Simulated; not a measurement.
**GaH$_{3}$BrCl: molecular dynamics (part 1 of 3)**

- system: GaH$_{3}$BrCl
- method: RKS revPBE-D4/def2-SVP

It belongs to a series of runs on one base structure; here: dynamics from the highest image of the converged band. Figures and captions count atoms from 1; the log counts them from 0 in places.

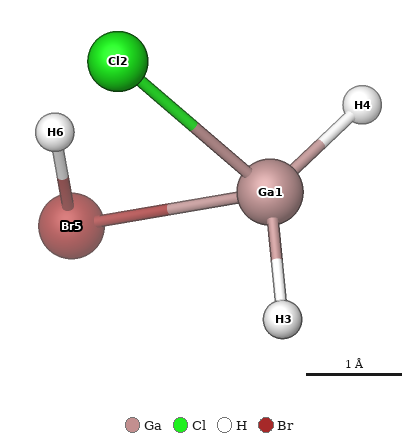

The input geometry (ball-and-stick view, seen at a tilt; atoms are numbered from 1 in the order of the input). Sticks mark near contacts.

**Summary**

- outcome: finished
- mean temperature over the second half: 72 K
- trajectory: 200 steps, 100 fs
- ensemble: nve
- temperature in the input: 100.0 K
- time step: 0.5 fs
- potential energy (last step): −134966.2079 eV
- mean-field energy (last step): −134965.8224 eV
- largest force (length of the vector) (last step): 0.587 eV/Å
- hardware: 2 threads of Arm Neoverse V2, 24 GiB of memory available, shared host
- wall time: 3.8 min (CPU time 7.4 min)
- peak memory: 0.17 GiB

So short a trajectory is not equilibrated.

**Input file**
```yaml
crystal:
  periodic: [false, false, false]
  atoms:
    - { symbol: Ga, position_ang: [0.011693, -0.181078, -0.0154] }
    - { symbol: Cl, position_ang: [0.009022, 0.183639, 2.333097] }
    - { symbol: H, position_ang: [1.452318, 0.099211, -0.560699] }
    - { symbol: H, position_ang: [-1.44718, 0.011687, -0.550151] }
    - { symbol: Br, position_ang: [0.091947, -2.675692, 0.854261] }
    - { symbol: H, position_ang: [0.060399, -1.479467, 1.965691] }
basis:
  gaussian: { orbitals: def2-SVP }
hamiltonian:
  xc: revpbe
  dispersion: d4
md:
  timestep: 0.5
  n_steps: 200
  ensemble: nve
  temperature: 100.0
  initial_velocities: maxwell_boltzmann
  seed: 6622
```

Launch command:
```bash
dft run input.yaml --threads 2 --pin off --max-ram 3072MiB --backend cpu --events-out ev --progress --plain --runs-dir out
```

**What the program printed**
```
Engine: dft, aarch64-unknown-linux-gnu
Functional definition: revPBE
  parameter kappa = 1.245
  parameter beta = 0.06672455060314922
  exchange = pbe_x(kappa = kappa, mu = beta*pi^2/3)
  correlation = pbe_c(beta = beta)
1069 factors; their error is unknown
mean field evaluation 1: about -134964.5352 eV, gradient 3.1e1 eV
mean field evaluation 2: about -134963.7466 eV, gradient 4.2e1 eV
mean field evaluation 4: about -134965.9005 eV, gradient 1.5e0 eV
mean field evaluation 8: about -134965.9070 eV, gradient 3.2e-2 eV
mean field evaluation 16: about -134965.8219 eV, gradient 5.4e-5 eV
mean field -134965.82191839 eV, -4959.9024723810 hartree, gradient 5.4e-5 eV, S^2 0.000000; 0 other end points of the search recorded, 0 dependent functions left out
the calculation of the forces begins
reference -134965.82196281 eV, -4959.9024740135 hartree; 43, 43 occupied and 54, 54 virtual orbitals, 1069 factors
md step     0: t =     0.00 fs  T =   100.0 K  F+E_penalty+E_count = -134966.20906372 eV  E_kin = 0.051704 eV  conserved = -134966.15735972 eV  (24 SCF iters)
these checks for a lower state are left out or cut short: starts, cluster_reference, orbital_swaps, neighbouring_geometries, increment
1069 factors; their error is unknown
mean field -134965.82130097 eV, -4959.9024496912 hartree, gradient 6.1e-5 eV, S^2 0.000000; 0 other end points of the search recorded, 0 dependent functions left out
the calculation of the forces begins
reference -134965.82134538 eV, -4959.9024513234 hartree; 43, 43 occupied and 54, 54 virtual orbitals, 1069 factors
md step     1: t =     0.50 fs  T =    99.3 K  F+E_penalty+E_count = -134966.20869714 eV  E_kin = 0.051339 eV  conserved = -134966.15735817 eV  (24 SCF iters)
[... from here on the SCF iterations and repeated set-up lines of each step are left out, up to the last step ...]
md step     2: t =     1.00 fs  T =    97.0 K  F+E_penalty+E_count = -134966.20749023 eV  E_kin = 0.050140 eV  conserved = -134966.15735064 eV  (24 SCF iters)
md step     3: t =     1.50 fs  T =    93.3 K  F+E_penalty+E_count = -134966.20556920 eV  E_kin = 0.048232 eV  conserved = -134966.15733746 eV  (24 SCF iters)
md step     4: t =     2.00 fs  T =    88.6 K  F+E_penalty+E_count = -134966.20314788 eV  E_kin = 0.045828 eV  conserved = -134966.15732035 eV  (25 SCF iters)
md step     5: t =     2.50 fs  T =    83.5 K  F+E_penalty+E_count = -134966.20050032 eV  E_kin = 0.043198 eV  conserved = -134966.15730185 eV  (24 SCF iters)
md step     6: t =     3.00 fs  T =    78.6 K  F+E_penalty+E_count = -134966.19792135 eV  E_kin = 0.040637 eV  conserved = -134966.15728476 eV  (24 SCF iters)
md step     7: t =     3.50 fs  T =    74.3 K  F+E_penalty+E_count = -134966.19568137 eV  E_kin = 0.038409 eV  conserved = -134966.15727203 eV  (24 SCF iters)
md step     8: t =     4.00 fs  T =    71.0 K  F+E_penalty+E_count = -134966.19398218 eV  E_kin = 0.036716 eV  conserved = -134966.15726571 eV  (24 SCF iters)
md step     9: t =     4.50 fs  T =    69.0 K  F+E_penalty+E_count = -134966.19292425 eV  E_kin = 0.035657 eV  conserved = -134966.15726676 eV  (25 SCF iters)
md step    10: t =     5.00 fs  T =    68.1 K  F+E_penalty+E_count = -134966.19249138 eV  E_kin = 0.035217 eV  conserved = -134966.15727483 eV  (26 SCF iters)
md step    11: t =     5.50 fs  T =    68.2 K  F+E_penalty+E_count = -134966.19255600 eV  E_kin = 0.035268 eV  conserved = -134966.15728800 eV  (25 SCF iters)
md step    12: t =     6.00 fs  T =    68.9 K  F+E_penalty+E_count = -134966.19290576 eV  E_kin = 0.035601 eV  conserved = -134966.15730433 eV  (26 SCF iters)
md step    13: t =     6.50 fs  T =    69.6 K  F+E_penalty+E_count = -134966.19328107 eV  E_kin = 0.035960 eV  conserved = -134966.15732063 eV  (25 SCF iters)
md step    14: t =     7.00 fs  T =    69.8 K  F+E_penalty+E_count = -134966.19342147 eV  E_kin = 0.036087 eV  conserved = -134966.15733424 eV  (26 SCF iters)
md step    15: t =     7.50 fs  T =    69.2 K  F+E_penalty+E_count = -134966.19310748 eV  E_kin = 0.035764 eV  conserved = -134966.15734302 eV  (25 SCF iters)
md step    16: t =     8.00 fs  T =    67.4 K  F+E_penalty+E_count = -134966.19219336 eV  E_kin = 0.034847 eV  conserved = -134966.15734606 eV  (26 SCF iters)
md step    17: t =     8.50 fs  T =    64.4 K  F+E_penalty+E_count = -134966.19062493 eV  E_kin = 0.033282 eV  conserved = -134966.15734323 eV  (26 SCF iters)
md step    18: t =     9.00 fs  T =    60.2 K  F+E_penalty+E_count = -134966.18844269 eV  E_kin = 0.031108 eV  conserved = -134966.15733497 eV  (25 SCF iters)
md step    19: t =     9.50 fs  T =    55.0 K  F+E_penalty+E_count = -134966.18577219 eV  E_kin = 0.028449 eV  conserved = -134966.15732273 eV  (27 SCF iters)
md step    20: t =    10.00 fs  T =    49.3 K  F+E_penalty+E_count = -134966.18280303 eV  E_kin = 0.025495 eV  conserved = -134966.15730805 eV  (25 SCF iters)
md step    21: t =    10.50 fs  T =    43.5 K  F+E_penalty+E_count = -134966.17976316 eV  E_kin = 0.022470 eV  conserved = -134966.15729301 eV  (25 SCF iters)
md step    22: t =    11.00 fs  T =    37.9 K  F+E_penalty+E_count = -134966.17688925 eV  E_kin = 0.019610 eV  conserved = -134966.15727906 eV  (21 SCF iters)
md step    23: t =    11.50 fs  T =    33.1 K  F+E_penalty+E_count = -134966.17440034 eV  E_kin = 0.017132 eV  conserved = -134966.15726793 eV  (18 SCF iters)
md step    24: t =    12.00 fs  T =    29.4 K  F+E_penalty+E_count = -134966.17247338 eV  E_kin = 0.015213 eV  conserved = -134966.15726057 eV  (18 SCF iters)
md step    25: t =    12.50 fs  T =    27.0 K  F+E_penalty+E_count = -134966.17122582 eV  E_kin = 0.013968 eV  conserved = -134966.15725791 eV  (18 SCF iters)
md step    26: t =    13.00 fs  T =    26.0 K  F+E_penalty+E_count = -134966.17070312 eV  E_kin = 0.013443 eV  conserved = -134966.15725981 eV  (18 SCF iters)
md step    27: t =    13.50 fs  T =    26.3 K  F+E_penalty+E_count = -134966.17087574 eV  E_kin = 0.013609 eV  conserved = -134966.15726624 eV  (19 SCF iters)
md step    28: t =    14.00 fs  T =    27.8 K  F+E_penalty+E_count = -134966.17164176 eV  E_kin = 0.014365 eV  conserved = -134966.15727657 eV  (19 SCF iters)
md step    29: t =    14.50 fs  T =    30.1 K  F+E_penalty+E_count = -134966.17283756 eV  E_kin = 0.015548 eV  conserved = -134966.15728974 eV  (19 SCF iters)
md step    30: t =    15.00 fs  T =    32.8 K  F+E_penalty+E_count = -134966.17425512 eV  E_kin = 0.016951 eV  conserved = -134966.15730434 eV  (21 SCF iters)
md step    31: t =    15.50 fs  T =    35.5 K  F+E_penalty+E_count = -134966.17566486 eV  E_kin = 0.018346 eV  conserved = -134966.15731863 eV  (21 SCF iters)
md step    32: t =    16.00 fs  T =    37.7 K  F+E_penalty+E_count = -134966.17684288 eV  E_kin = 0.019512 eV  conserved = -134966.15733104 eV  (25 SCF iters)
md step    33: t =    16.50 fs  T =    39.2 K  F+E_penalty+E_count = -134966.17759864 eV  E_kin = 0.020259 eV  conserved = -134966.15733952 eV  (25 SCF iters)
md step    34: t =    17.00 fs  T =    39.6 K  F+E_penalty+E_count = -134966.17780291 eV  E_kin = 0.020460 eV  conserved = -134966.15734287 eV  (26 SCF iters)
md step    35: t =    17.50 fs  T =    38.8 K  F+E_penalty+E_count = -134966.17740836 eV  E_kin = 0.020068 eV  conserved = -134966.15734012 eV  (25 SCF iters)
md step    36: t =    18.00 fs  T =    37.0 K  F+E_penalty+E_count = -134966.17646255 eV  E_kin = 0.019131 eV  conserved = -134966.15733165 eV  (26 SCF iters)
md step    37: t =    18.50 fs  T =    34.4 K  F+E_penalty+E_count = -134966.17510587 eV  E_kin = 0.017788 eV  conserved = -134966.15731813 eV  (25 SCF iters)
md step    38: t =    19.00 fs  T =    31.4 K  F+E_penalty+E_count = -134966.17355683 eV  E_kin = 0.016255 eV  conserved = -134966.15730150 eV  (25 SCF iters)
md step    39: t =    19.50 fs  T =    28.6 K  F+E_penalty+E_count = -134966.17208164 eV  E_kin = 0.014797 eV  conserved = -134966.15728435 eV  (21 SCF iters)
md step    40: t =    20.00 fs  T =    26.5 K  F+E_penalty+E_count = -134966.17095360 eV  E_kin = 0.013684 eV  conserved = -134966.15726989 eV  (21 SCF iters)
md step    41: t =    20.50 fs  T =    25.4 K  F+E_penalty+E_count = -134966.17040660 eV  E_kin = 0.013147 eV  conserved = -134966.15726010 eV  (22 SCF iters)
md step    42: t =    21.00 fs  T =    25.8 K  F+E_penalty+E_count = -134966.17059594 eV  E_kin = 0.013339 eV  conserved = -134966.15725715 eV  (22 SCF iters)
md step    43: t =    21.50 fs  T =    27.7 K  F+E_penalty+E_count = -134966.17156835 eV  E_kin = 0.014307 eV  conserved = -134966.15726167 eV  (21 SCF iters)
md step    44: t =    22.00 fs  T =    30.9 K  F+E_penalty+E_count = -134966.17325241 eV  E_kin = 0.015979 eV  conserved = -134966.15727293 eV  (26 SCF iters)
md step    45: t =    22.50 fs  T =    35.2 K  F+E_penalty+E_count = -134966.17546974 eV  E_kin = 0.018181 eV  conserved = -134966.15728906 eV  (26 SCF iters)
md step    46: t =    23.00 fs  T =    40.0 K  F+E_penalty+E_count = -134966.17796450 eV  E_kin = 0.020657 eV  conserved = -134966.15730736 eV  (25 SCF iters)
md step    47: t =    23.50 fs  T =    44.7 K  F+E_penalty+E_count = -134966.18044540 eV  E_kin = 0.023120 eV  conserved = -134966.15732502 eV  (25 SCF iters)
md step    48: t =    24.00 fs  T =    48.9 K  F+E_penalty+E_count = -134966.18263091 eV  E_kin = 0.025292 eV  conserved = -134966.15733927 eV  (25 SCF iters)
md step    49: t =    24.50 fs  T =    52.1 K  F+E_penalty+E_count = -134966.18429062 eV  E_kin = 0.026942 eV  conserved = -134966.15734828 eV  (26 SCF iters)
md step    50: t =    25.00 fs  T =    54.0 K  F+E_penalty+E_count = -134966.18527505 eV  E_kin = 0.027924 eV  conserved = -134966.15735142 eV  (25 SCF iters)
md step    51: t =    25.50 fs  T =    54.5 K  F+E_penalty+E_count = -134966.18552989 eV  E_kin = 0.028182 eV  conserved = -134966.15734835 eV  (26 SCF iters)
md step    52: t =    26.00 fs  T =    53.7 K  F+E_penalty+E_count = -134966.18509748 eV  E_kin = 0.027757 eV  conserved = -134966.15734006 eV  (26 SCF iters)
md step    53: t =    26.50 fs  T =    51.8 K  F+E_penalty+E_count = -134966.18410342 eV  E_kin = 0.026775 eV  conserved = -134966.15732795 eV  (25 SCF iters)
md step    54: t =    27.00 fs  T =    49.2 K  F+E_penalty+E_count = -134966.18273486 eV  E_kin = 0.025421 eV  conserved = -134966.15731363 eV  (25 SCF iters)
md step    55: t =    27.50 fs  T =    46.3 K  F+E_penalty+E_count = -134966.18121366 eV  E_kin = 0.023915 eV  conserved = -134966.15729896 eV  (25 SCF iters)
md step    56: t =    28.00 fs  T =    43.5 K  F+E_penalty+E_count = -134966.17976809 eV  E_kin = 0.022482 eV  conserved = -134966.15728585 eV  (26 SCF iters)
md step    57: t =    28.50 fs  T =    41.3 K  F+E_penalty+E_count = -134966.17860560 eV  E_kin = 0.021330 eV  conserved = -134966.15727546 eV  (25 SCF iters)
md step    58: t =    29.00 fs  T =    39.9 K  F+E_penalty+E_count = -134966.17789127 eV  E_kin = 0.020622 eV  conserved = -134966.15726881 eV  (25 SCF iters)
md step    59: t =    29.50 fs  T =    39.6 K  F+E_penalty+E_count = -134966.17773104 eV  E_kin = 0.020464 eV  conserved = -134966.15726658 eV  (25 SCF iters)
md step    60: t =    30.00 fs  T =    40.4 K  F+E_penalty+E_count = -134966.17816169 eV  E_kin = 0.020893 eV  conserved = -134966.15726880 eV  (25 SCF iters)
md step    61: t =    30.50 fs  T =    42.3 K  F+E_penalty+E_count = -134966.17914846 eV  E_kin = 0.021873 eV  conserved = -134966.15727525 eV  (25 SCF iters)
md step    62: t =    31.00 fs  T =    45.1 K  F+E_penalty+E_count = -134966.18058916 eV  E_kin = 0.023304 eV  conserved = -134966.15728524 eV  (26 SCF iters)
md step    63: t =    31.50 fs  T =    48.4 K  F+E_penalty+E_count = -134966.18232561 eV  E_kin = 0.025028 eV  conserved = -134966.15729787 eV  (25 SCF iters)
md step    64: t =    32.00 fs  T =    51.9 K  F+E_penalty+E_count = -134966.18416035 eV  E_kin = 0.026849 eV  conserved = -134966.15731148 eV  (25 SCF iters)
md step    65: t =    32.50 fs  T =    55.2 K  F+E_penalty+E_count = -134966.18587973 eV  E_kin = 0.028555 eV  conserved = -134966.15732455 eV  (25 SCF iters)
md step    66: t =    33.00 fs  T =    57.9 K  F+E_penalty+E_count = -134966.18727924 eV  E_kin = 0.029944 eV  conserved = -134966.15733544 eV  (25 SCF iters)
md step    67: t =    33.50 fs  T =    59.7 K  F+E_penalty+E_count = -134966.18819031 eV  E_kin = 0.030848 eV  conserved = -134966.15734256 eV  (25 SCF iters)
md step    68: t =    34.00 fs  T =    60.3 K  F+E_penalty+E_count = -134966.18850531 eV  E_kin = 0.031160 eV  conserved = -134966.15734491 eV  (25 SCF iters)
md step    69: t =    34.50 fs  T =    59.7 K  F+E_penalty+E_count = -134966.18819565 eV  E_kin = 0.030854 eV  conserved = -134966.15734119 eV  (25 SCF iters)
md step    70: t =    35.00 fs  T =    58.0 K  F+E_penalty+E_count = -134966.18732378 eV  E_kin = 0.029992 eV  conserved = -134966.15733215 eV  (25 SCF iters)
md step    71: t =    35.50 fs  T =    55.5 K  F+E_penalty+E_count = -134966.18603840 eV  E_kin = 0.028720 eV  conserved = -134966.15731848 eV  (25 SCF iters)
md step    72: t =    36.00 fs  T =    52.7 K  F+E_penalty+E_count = -134966.18455893 eV  E_kin = 0.027257 eV  conserved = -134966.15730214 eV  (25 SCF iters)
md step    73: t =    36.50 fs  T =    50.0 K  F+E_penalty+E_count = -134966.18314496 eV  E_kin = 0.025859 eV  conserved = -134966.15728575 eV  (25 SCF iters)
md step    74: t =    37.00 fs  T =    47.9 K  F+E_penalty+E_count = -134966.18205616 eV  E_kin = 0.024784 eV  conserved = -134966.15727201 eV  (26 SCF iters)
md step    75: t =    37.50 fs  T =    46.9 K  F+E_penalty+E_count = -134966.18150911 eV  E_kin = 0.024246 eV  conserved = -134966.15726341 eV  (26 SCF iters)
md step    76: t =    38.00 fs  T =    47.1 K  F+E_penalty+E_count = -134966.18163880 eV  E_kin = 0.024377 eV  conserved = -134966.15726161 eV  (21 SCF iters)
md step    77: t =    38.50 fs  T =    48.8 K  F+E_penalty+E_count = -134966.18247297 eV  E_kin = 0.025206 eV  conserved = -134966.15726707 eV  (21 SCF iters)
md step    78: t =    39.00 fs  T =    51.5 K  F+E_penalty+E_count = -134966.18392492 eV  E_kin = 0.026646 eV  conserved = -134966.15727895 eV  (25 SCF iters)
md step    79: t =    39.50 fs  T =    55.1 K  F+E_penalty+E_count = -134966.18580689 eV  E_kin = 0.028511 eV  conserved = -134966.15729550 eV  (26 SCF iters)
md step    80: t =    40.00 fs  T =    59.1 K  F+E_penalty+E_count = -134966.18785988 eV  E_kin = 0.030546 eV  conserved = -134966.15731359 eV  (25 SCF iters)
md step    81: t =    40.50 fs  T =    62.8 K  F+E_penalty+E_count = -134966.18979685 eV  E_kin = 0.032466 eV  conserved = -134966.15733059 eV  (25 SCF iters)
md step    82: t =    41.00 fs  T =    65.8 K  F+E_penalty+E_count = -134966.19134662 eV  E_kin = 0.034003 eV  conserved = -134966.15734400 eV  (25 SCF iters)
md step    83: t =    41.50 fs  T =    67.6 K  F+E_penalty+E_count = -134966.19229346 eV  E_kin = 0.034941 eV  conserved = -134966.15735201 eV  (25 SCF iters)
md step    84: t =    42.00 fs  T =    68.0 K  F+E_penalty+E_count = -134966.19250551 eV  E_kin = 0.035151 eV  conserved = -134966.15735410 eV  (25 SCF iters)
md step    85: t =    42.50 fs  T =    66.9 K  F+E_penalty+E_count = -134966.19194718 eV  E_kin = 0.034597 eV  conserved = -134966.15734993 eV  (25 SCF iters)
md step    86: t =    43.00 fs  T =    64.5 K  F+E_penalty+E_count = -134966.19067907 eV  E_kin = 0.033339 eV  conserved = -134966.15734056 eV  (25 SCF iters)
md step    87: t =    43.50 fs  T =    61.0 K  F+E_penalty+E_count = -134966.18884371 eV  E_kin = 0.031516 eV  conserved = -134966.15732773 eV  (25 SCF iters)
```
